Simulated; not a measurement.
# Neighbours in Cu₂Te, shell by shell

Cu₂Te, cubic, space group Pn3̄m (No. 224), a = 5.548 Å. Cell and atoms were relaxed with PBEsol.

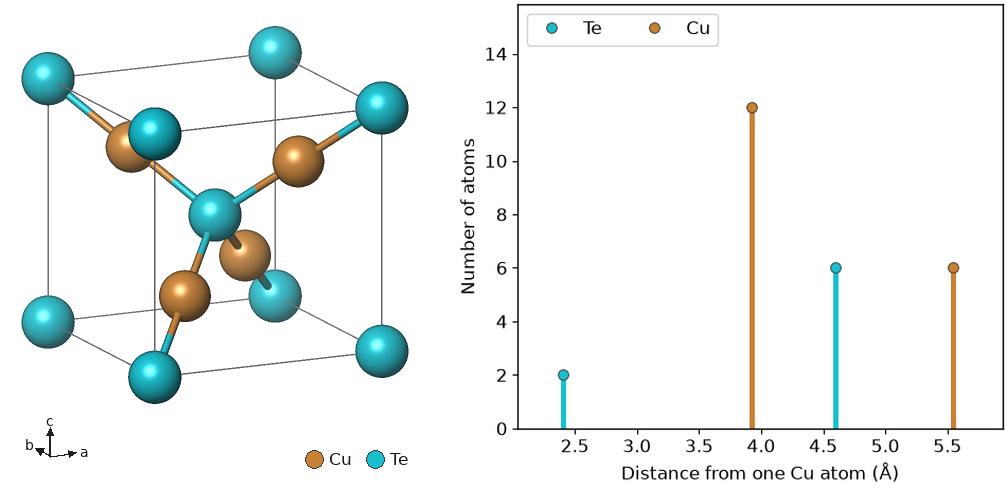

Counting outward from one Cu, the atoms come in shells: 2 Te at 2.40 Å, 12 Cu at 3.92 Å, 6 Te at 4.60 Å and 6 Cu at 5.55 Å. A pair distribution function has its peaks at these distances, each broadened by the atoms' motion. The nearest other Cu atoms lie 3.92 Å away, 1.63 times as far as the first shell.

```
distance (Å)  element  atoms
       2.402       Te      2
       3.923       Cu     12
       4.600       Te      6
       5.548       Cu      6
```

This arrangement was built for the calculation; it isn't taken from a measured crystal.

Measured cost: 3.3 s on 8 threads of Arm Neoverse V2, shared host (cell relaxation, PBEsol, Cu2Te, 6 atoms, k-mesh 4×4×4, cutoff 420 eV).
